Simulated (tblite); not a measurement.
C5H10SSi: geometry relaxation

- system: C5H10SSi
- method: GFN2-xTB geometry optimisation, gas phase (tblite 0.8.0)

It belongs to a series of runs on one base structure; here: constitutional isomer.

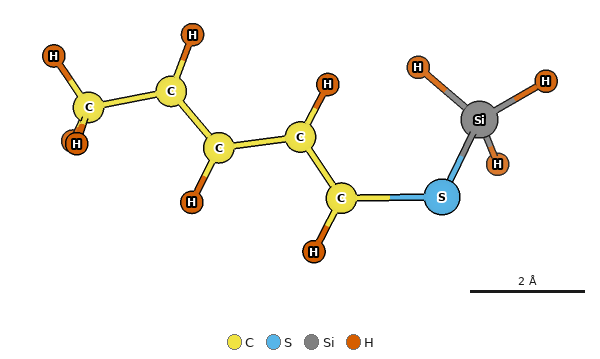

Figure 1. The structure as given in the input (ball-and-stick view, seen at a tilt). Bond lengths as drawn: C–C 1.34 to 1.49 Å, C–H 1.07 to 1.11 Å, C–S 1.78 Å, H–Si 1.46 to 1.47 Å and S–Si 2.17 Å.

The input
```
{"job": {"kind": "relax", "xc": "GFN2-xTB", "basis": "xTB"}, "charge": 0, "multiplicity": 1}
C     -2.003700     0.619800    -2.699500
C     -0.793900     0.535200    -1.837900
C     -0.935700     0.686200    -0.514700
C      0.194600     0.623700     0.400600
C     -0.088200     0.789400     1.697600
S      1.150100     0.739100     2.976200
Si     2.571600    -0.764900     2.334200
H     -1.761700     0.857000    -3.747800
H     -2.598300     1.473300    -2.306300
H     -2.641100    -0.288400    -2.602300
H      0.188900     0.336000    -2.279300
H     -1.959400     0.872800    -0.173700
H      1.196700     0.433700     0.090300
H     -1.104000     0.976700     2.019000
H      2.201200    -2.024600     2.962800
H      3.880600    -0.279200     2.784600
H      2.495400    -0.924100     0.886300
```

The first line tells a small driver script what to run in tblite; the rest is the geometry in Å.

Command:
```bash
OMP_NUM_THREADS=1 python <driver script> task.json out
```

What the program printed
```
step      E/eV     max force
  0    -564.49416    1.894
  1    -564.57083    0.776
  2    -564.61404    0.713
  3    -564.64564    0.383
  4    -564.66338    0.336
  5    -564.67844    0.388
  6    -564.68893    0.328
  7    -564.69675    0.242
  8    -564.70192    0.197
  9    -564.70673    0.205
 10    -564.71165    0.253
 11    -564.71668    0.213
 12    -564.72095    0.204
 13    -564.72435    0.142
 14    -564.72757    0.134
 15    -564.73082    0.135
 16    -564.73362    0.142
 17    -564.73610    0.134
 18    -564.73860    0.124
 19    -564.74113    0.135
 20    -564.74325    0.114
 21    -564.74473    0.102
 22    -564.74589    0.088
 23    -564.74694    0.078
 24    -564.74776    0.066
 25    -564.74828    0.053
 26    -564.74865    0.052
 27    -564.74903    0.058
 28    -564.74951    0.055
 29    -564.75007    0.064
 30    -564.75062    0.059
 31    -564.75111    0.053
 32    -564.75155    0.052
 33    -564.75203    0.053
 34    -564.75260    0.070
 35    -564.75326    0.064
 36    -564.75405    0.077
 37    -564.75505    0.093
 38    -564.75642    0.101
 39    -564.75819    0.122
 40    -564.76022    0.147
 41    -564.76239    0.123
 42    -564.76479    0.151
 43    -564.76747    0.208
 44    -564.76997    0.194
 45    -564.76990    0.204
 46    -564.77454    0.121
 47    -564.77687    0.139
 48    -564.78071    0.152
 49    -564.78417    0.198
 50    -564.78806    0.197
 51    -564.78598    0.369
 52    -564.79190    0.119
 53    -564.79315    0.101
 54    -564.79708    0.108
 55    -564.79840    0.079
 56    -564.79974    0.099
 57    -564.80076    0.068
 58    -564.80161    0.060
 59    -564.80259    0.065
 60    -564.80350    0.066
 61    -564.80458    0.071
 62    -564.80577    0.078
 63    -564.80688    0.091
 64    -564.80784    0.064
 65    -564.80867    0.100
 66    -564.80981    0.103
 67    -564.81117    0.083
 68    -564.81344    0.069
 69    -564.81471    0.085
 70    -564.81653    0.091
 71    -564.81823    0.153
 72    -564.81789    0.180
 73    -564.82262    0.103
 74    -564.82456    0.081
 75    -564.82803    0.096
 76    -564.82906    0.100
 77    -564.83196    0.115
 78    -564.83379    0.102
 79    -564.83652    0.114
 80    -564.83909    0.109
 81    -564.84072    0.080
 82    -564.84217    0.101
 83    -564.84291    0.070
 84    -564.84384    0.050
 85    -564.84435    0.055
 86    -564.84538    0.071
 87    -564.84661    0.087
 88    -564.84791    0.095
 89    -564.84965    0.094
 90    -564.85190    0.095
 91    -564.85428    0.107
 92    -564.85643    0.092
 93    -564.85833    0.085
 94    -564.86054    0.106
 95    -564.86344    0.128
 96    -564.86669    0.171
 97    -564.86744    0.184
 98    -564.87124    0.159
 99    -564.86613    0.219
100    -564.87353    0.073
101    -564.87423    0.107
102    -564.87495    0.062
103    -564.87559    0.053
104    -564.87593    0.047
105    -564.87653    0.062
106    -564.87720    0.055
107    -564.87782    0.035
108    -564.87813    0.039
109    -564.87836    0.032
110    -564.87869    0.037
111    -564.87920    0.040
112    -564.87970    0.049
113    -564.88016    0.048
114    -564.88055    0.044
115    -564.88100    0.065
116    -564.88156    0.075
117    -564.88221    0.057
118    -564.88276    0.058
119    -564.88316    0.067
120    -564.88362    0.049
121    -564.88429    0.051
122    -564.88470    0.036
123    -564.88493    0.032
124    -564.88513    0.038
125    -564.88539    0.048
126    -564.88569    0.045
127    -564.88603    0.038
128    -564.88635    0.035
129    -564.88661    0.034
130    -564.88679    0.041
131    -564.88693    0.035
132    -564.88706    0.031
133    -564.88722    0.029
134    -564.88739    0.027
135    -564.88753    0.030
136    -564.88766    0.025
137    -564.88776    0.022
138    -564.88783    0.019
139    -564.88789    0.019
140    -564.88794    0.018
141    -564.88799    0.017
142    -564.88806    0.019
143    -564.88813    0.020
144    -564.88819    0.021
145    -564.88827    0.022
146    -564.88837    0.023
147    -564.88848    0.027
148    -564.88857    0.021
149    -564.88863    0.016
150    -564.88869    0.016
151    -564.88875    0.017
152    -564.88881    0.017
153    -564.88888    0.018
154    -564.88895    0.017
155    -564.88904    0.017
156    -564.88912    0.016
157    -564.88918    0.017
158    -564.88923    0.021
159    -564.88928    0.023
160    -564.88935    0.022
161    -564.88943    0.020
162    -564.88953    0.024
163    -564.88967    0.029
164    -564.88985    0.046
165    -564.89006    0.049
166    -564.89025    0.033
167    -564.89037    0.023
168    -564.89045    0.022
169    -564.89050    0.018
170    -564.89054    0.014
171    -564.89056    0.012
172    -564.89059    0.014
173    -564.89063    0.017
174    -564.89067    0.021
175    -564.89071    0.011
176    -564.89074    0.010
```

Trajectory as extended XYZ (Å, eV, eV/Å), 6 of the 177 frames kept, from step=0 to step=176
```
17
Properties=species:S:1:pos:R:3:forces:R:3 step=0 energy=-564.49416
C    -2.0037    0.6198   -2.6995   -0.5910   0.5860  -0.1520
C    -0.7939    0.5352   -1.8379    0.2490  -0.2380   0.1770
C    -0.9357    0.6862   -0.5147    0.7520  -0.1130  -0.6800
C     0.1946    0.6237    0.4006   -1.7590   0.2830   0.6440
C    -0.0882    0.7894    1.6976    0.7030  -0.2180   0.1160
S     1.1501    0.7391    2.9762   -0.3080  -0.0610  -0.1950
Si    2.5716   -0.7649    2.3342    0.1270   0.0990   0.0910
H    -1.7617    0.8570   -3.7478   -0.1580  -0.4340   0.4210
H    -2.5983    1.4733   -2.3063    0.0810  -0.5260  -0.3730
H    -2.6411   -0.2884   -2.6023    0.5430   0.5520  -0.3370
H     0.1889    0.3360   -2.2793   -0.5050   0.0790   0.1110
H    -1.9594    0.8728   -0.1737    0.6600  -0.0530   0.3660
H     1.1967    0.4337    0.0903    0.0700   0.0700  -0.5240
H    -1.1040    0.9767    2.0190    0.3030   0.0450   0.2470
H     2.2012   -2.0246    2.9628   -0.0260  -0.0090   0.0640
H     3.8806   -0.2792    2.7846   -0.2750  -0.0350  -0.0790
H     2.4954   -0.9241    0.8863    0.1340  -0.0260   0.1040
17
Properties=species:S:1:pos:R:3:forces:R:3 step=35 energy=-564.75326
C    -2.0320    0.6436   -2.7788    0.0150  -0.0030   0.0260
C    -0.8898    0.5642   -1.8207   -0.0080  -0.0270   0.0150
C    -1.0079    0.7515   -0.5046   -0.0140  -0.0410   0.0020
C     0.0956    0.6449    0.4152    0.0050   0.0320  -0.0450
C    -0.0347    0.7750    1.7361   -0.0150  -0.0180  -0.0510
S     1.2487    0.7247    2.9352   -0.0040   0.0390   0.0500
Si    2.6435   -0.8148    2.3718   -0.0200   0.0090   0.0060
H    -1.6864    0.8913   -3.7801   -0.0160   0.0060   0.0280
H    -2.7586    1.3864   -2.4561   -0.0010  -0.0020   0.0010
H    -2.5441   -0.3197   -2.8242    0.0250  -0.0020  -0.0540
H     0.0753    0.3042   -2.2367   -0.0210   0.0100  -0.0160
H    -1.9773    0.9876   -0.0843    0.0290   0.0270   0.0360
H     1.0635    0.4554   -0.0294    0.0090  -0.0260   0.0450
H    -0.9893    0.9984    2.1889    0.0140   0.0120   0.0010
H     2.2198   -2.0407    3.0366   -0.0160  -0.0170  -0.0270
H     3.9037   -0.3156    2.8936    0.0180   0.0090   0.0040
H     2.6631   -0.9750    0.9277    0.0020  -0.0060  -0.0210
17
Properties=species:S:1:pos:R:3:forces:R:3 step=70 energy=-564.81653
C    -2.0497    0.5942   -2.7466    0.0520   0.0390   0.0640
C    -0.9501    0.3642   -1.7657    0.0360   0.0090   0.0370
C    -1.0101    0.7031   -0.4767   -0.0330  -0.0240   0.0390
C     0.0810    0.5250    0.4488   -0.0420  -0.0290  -0.0070
C     0.0589    0.9697    1.7074   -0.0170  -0.0190  -0.0080
S     1.3298    0.8701    2.9107    0.0530  -0.0590   0.0160
Si    2.6184   -0.7532    2.3268    0.0190  -0.0090  -0.0530
H    -1.8362    1.4974   -3.3203   -0.0110  -0.0120  -0.0630
H    -3.0013    0.7348   -2.2388    0.0060  -0.0110  -0.0120
H    -2.1303   -0.2340   -3.4474   -0.0090  -0.0140   0.0210
H    -0.0362   -0.0645   -2.1560   -0.0140  -0.0120  -0.0580
H    -1.9179    1.1424   -0.0864   -0.0010   0.0440   0.0640
H     0.9459    0.0045    0.0595   -0.0100   0.0330   0.0390
H    -0.7871    1.5064    2.1111   -0.0170   0.0050  -0.0840
H     1.9251   -2.0120    2.5727   -0.0370   0.0340  -0.0240
H     3.7866   -0.5773    3.1705   -0.0390   0.0360   0.0500
H     2.9661   -0.6092    0.9204    0.0640  -0.0080  -0.0190
17
Properties=species:S:1:pos:R:3:forces:R:3 step=106 energy=-564.87720
C    -2.0742    0.5790   -2.7104    0.0250   0.0150  -0.0060
C    -0.9501    0.3544   -1.7581    0.0050  -0.0210   0.0150
C    -0.9896    0.6709   -0.4632    0.0090   0.0220  -0.0040
C     0.1060    0.4924    0.4558   -0.0120   0.0030   0.0250
C     0.0657    0.9632    1.7049   -0.0060   0.0120  -0.0260
S     1.3032    0.8534    2.9336   -0.0170  -0.0130   0.0130
Si    2.6374   -0.6980    2.2705    0.0500   0.0080  -0.0210
H    -1.7589    1.2519   -3.5095   -0.0060  -0.0040   0.0160
H    -2.9306    1.0159   -2.2017    0.0050  -0.0170  -0.0220
H    -2.3788   -0.3572   -3.1794    0.0130  -0.0070   0.0330
H    -0.0513   -0.0807   -2.1764   -0.0120  -0.0110  -0.0180
H    -1.8872    1.1106   -0.0473   -0.0010   0.0330  -0.0070
H     0.9819   -0.0287    0.0907   -0.0220   0.0000  -0.0090
H    -0.7881    1.5194    2.0629    0.0030  -0.0190   0.0140
H     1.8363   -1.8745    1.9611   -0.0140   0.0090  -0.0200
H     3.4735   -0.8729    3.4459    0.0060   0.0040  -0.0200
H     3.3977   -0.2375    1.1106   -0.0250  -0.0130   0.0370
17
Properties=species:S:1:pos:R:3:forces:R:3 step=141 energy=-564.88799
C    -2.0509    0.5410   -2.7058    0.0110  -0.0070  -0.0060
C    -0.9479    0.3394   -1.7252   -0.0060  -0.0080   0.0070
C    -0.9752    0.7614   -0.4602    0.0080   0.0070  -0.0040
C     0.0929    0.5451    0.4811   -0.0060  -0.0030   0.0020
C     0.0334    0.9590    1.7489    0.0050   0.0000   0.0030
S     1.2305    0.7349    3.0021    0.0020  -0.0050  -0.0030
Si    2.6351   -0.6953    2.2163   -0.0110   0.0080  -0.0040
H    -1.6990    1.1204   -3.5596    0.0090   0.0100  -0.0010
H    -2.8898    1.0611   -2.2503    0.0030   0.0040   0.0010
H    -2.3967   -0.4200   -3.0875   -0.0050  -0.0050   0.0050
H    -0.0811   -0.1951   -2.0937   -0.0060   0.0070  -0.0070
H    -1.8412    1.2947   -0.0891    0.0020  -0.0010   0.0030
H     0.9634    0.0151    0.1161   -0.0110  -0.0120   0.0040
H    -0.8175    1.5091    2.1215   -0.0020  -0.0040  -0.0020
H     1.8849   -1.8527    1.7460   -0.0020   0.0010   0.0070
H     3.4453   -0.9741    3.3881    0.0080  -0.0020   0.0030
H     3.4070   -0.0825    1.1413    0.0010   0.0090  -0.0090
17
Properties=species:S:1:pos:R:3:forces:R:3 step=176 energy=-564.89074
C    -2.0142    0.5657   -2.7212   -0.0020  -0.0050   0.0020
C    -0.9602    0.3120   -1.7005    0.0010   0.0020  -0.0010
C    -0.9992    0.7483   -0.4406    0.0050   0.0020  -0.0020
C     0.0405    0.4877    0.5207    0.0000  -0.0050  -0.0010
C     0.0069    0.9387    1.7765   -0.0020  -0.0030  -0.0030
S     1.1987    0.6838    3.0285   -0.0050   0.0020   0.0010
Si    2.6454   -0.6675    2.1821    0.0040  -0.0050   0.0030
H    -1.5921    1.0984   -3.5738   -0.0030   0.0030  -0.0030
H    -2.8290    1.1542   -2.3071    0.0000   0.0050   0.0070
H    -2.4150   -0.3778   -3.0928   -0.0010  -0.0020  -0.0010
H    -0.1115   -0.2700   -2.0381   -0.0040  -0.0020  -0.0040
H    -1.8431    1.3308   -0.0942    0.0050   0.0040  -0.0020
H     0.8771   -0.1059    0.1752    0.0000  -0.0030  -0.0050
H    -0.8130    1.5410    2.1374    0.0000  -0.0010   0.0040
H     1.9488   -1.8779    1.7633    0.0080   0.0040   0.0010
H     3.5346   -0.8873    3.3085   -0.0030   0.0020   0.0090
H     3.3183   -0.0126    1.0661   -0.0040   0.0010  -0.0040
```

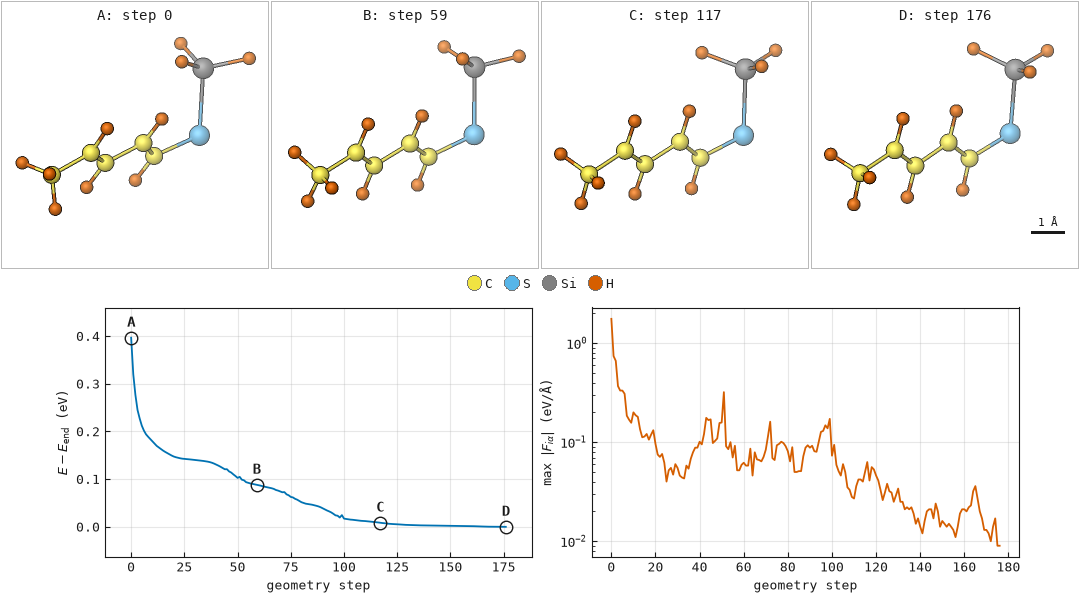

Figure 2. Frames of the relaxation (ball-and-stick view, seen at a tilt) above the curves, on which the letters mark them (steps are counted from 0).

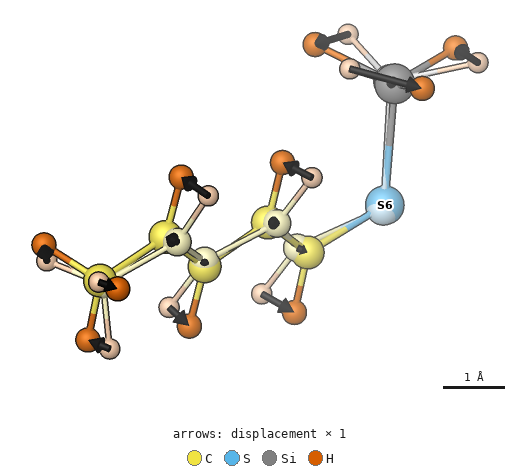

Figure 3. Start (faint) and end (solid) with the displacements as black arrows, at true length (ball-and-stick view, seen at a tilt). The two geometries are laid on each other by the best rigid fit. The largest move after the best rigid fit is that of H17, 1.27 Å. By element the largest moves are H 1.27 Å, C 0.31 Å, Si 0.21 Å, S 0.09 Å. Distances before and after: C5–S6 1.781 → 1.747 Å, C1–H10 1.114 → 1.090 Å, C4–H13 1.066 → 1.082 Å, C3–C4 1.456 → 1.440 Å. Among the angles that change: C3–C4–H13 123.7° → 116.4°, C3–C4–C5 116.1° → 123.3°, C1–C2–C3 118.7° → 124.8°. After 176 geometry steps the energy has fallen by 0.397 eV. Largest force component: 1.8 eV/Å at the start, 0.009 eV/Å at the end. (Atoms are counted from 1 in the order of the input.)

Results in brief

| quantity | value |
| --- | --- |
| outcome | converged |
| total energy | −564.8907 eV |
| hardware | 1 CPU thread, shared host |
| wall time | 1.4 s |
| peak memory | 0.18 GiB |

Hardware: one thread of Arm Neoverse V1. The machine was shared with other jobs.
